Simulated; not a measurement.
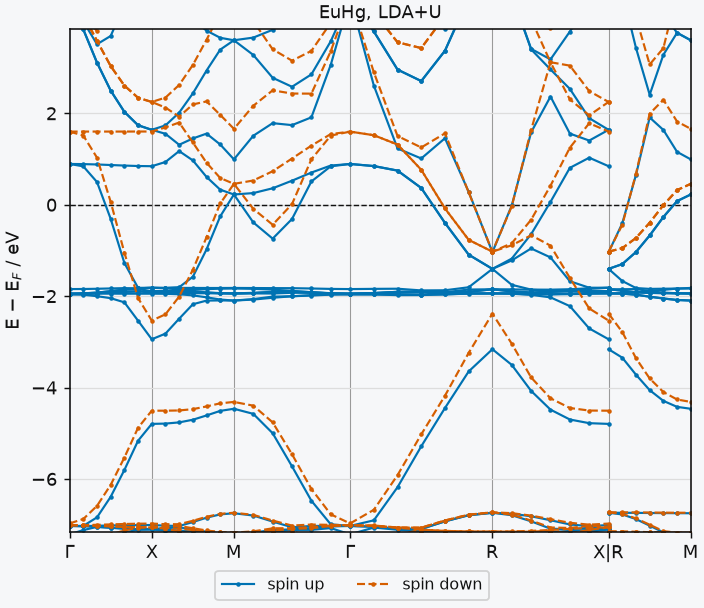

Band structure. Energies are counted from the Fermi level. The path has few k points, so lines between them are rough.

> Which Bravais lattice do the labels of the path belong to?

A simple cubic lattice: the path Γ–X–M–Γ–R–X|R–M runs through the special points of its Brillouin zone.

The material is EuHg, space group Pm-3m (No. 221), 2 atoms in the cell, CsCl type.

Method: DFT LDA+U, scalar-relativistic, plane waves, PAW, Ueff = 5 eV on Eu f, spin-polarised, 8×8×8 k mesh, Gaussian smearing of 0.05 eV.

> Metal, semiconductor or insulator?

A metal: bands cross the Fermi level along this path.

Spin-orbit coupling is left out, which matters for Hg and Eu.

The run behind this (2 atoms in its input, 2 SCF iterations) needed 18 s (wall time) on 4 threads of Intel Xeon 6975P-C (Granite Rapids), with a peak memory of 1.6 GiB. The host was shared, so the time is rough. The program was a development build.
